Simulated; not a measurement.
This input was run:

```
crystal:
  lattice:
    - [4.0618730026, 0.0, 0.0]
    - [0.0, 4.0618730026, 0.0]
    - [0.0, 0.0, 27.1856190078]
  atoms:
    - { symbol: Pt, position: [0.5, 0.0, 0.2793035871] }
    - { symbol: Pt, position: [0.0, 0.5, 0.2793035871] }
    - { symbol: "Y", position: [0.0, 0.0, 0.3502267348] }
    - { symbol: Pt, position: [0.5, 0.5, 0.3511471054] }
    - { symbol: Pt, position: [0.5, 0.0, 0.4257853687] }
    - { symbol: Pt, position: [0.0, 0.5, 0.4257853687] }
    - { symbol: "Y", position: [0.0, 0.0, 0.4999999829] }
    - { symbol: Pt, position: [0.5, 0.5, 0.5000000034] }
    - { symbol: Pt, position: [0.5, 0.0, 0.5742146248] }
    - { symbol: Pt, position: [0.0, 0.5, 0.5742146248] }
    - { symbol: "Y", position: [0.0, 0.0, 0.6497732821] }
    - { symbol: Pt, position: [0.5, 0.5, 0.6488528822] }
    - { symbol: Pt, position: [0.5, 0.0, 0.720696424] }
    - { symbol: Pt, position: [0.0, 0.5, 0.720696424] }
basis:
  ecutwfc: 420
kpoints:
  mp_grid: { grid: [9, 9, 1] }
  band_path:
    path: [[0.5, 0, 0], [0, 0, 0], [0.5, 0.5, 0], [0.5, 0, 0]]
    npoints: 12
hamiltonian:
  xc: pbesol
scf:
  occupations: { method: gaussian, width: 0.1 }
  n_extra_bands: 34
output:
  forces: true
  eigenvalues: true
  populations: true
  fatbands: true
  write_density: true
  write_potential: true
  elf: true
  volumetric_format: npy
efield:
  axis: 3
  dipole_correction: true
  ramp_width: 0.04
```

Run as:
```bash
dft run input.yaml --threads 4 --pin off --max-ram 10240MiB --backend cpu --events-out ev --progress --plain --runs-dir out
```

What will the band structure look like? The path is X–Γ–M–X.

A metal: 7 bands cross the Fermi level along this path. Bands cross the Fermi level on every line of the path. At Γ the nearest levels lie 0.05 eV below and 0.10 eV above the Fermi level.

Spin-orbit coupling is left out, which matters for Pt.

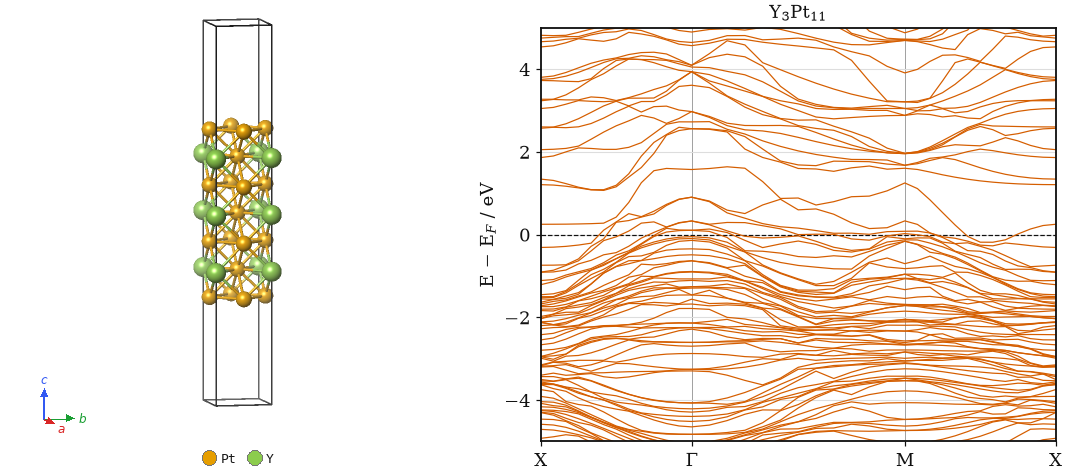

Band structure, beside the structure. Energies are counted from the Fermi level.

Time and hardware: the PBEsol single point behind this (14 atoms in its input) took 1.8 min (wall time) on 4 threads of Intel Xeon Platinum 8259CL (Skylake/Cascade Lake), with a peak memory of 2.8 GiB. The host was shared, so the time is rough. The program was a development build.
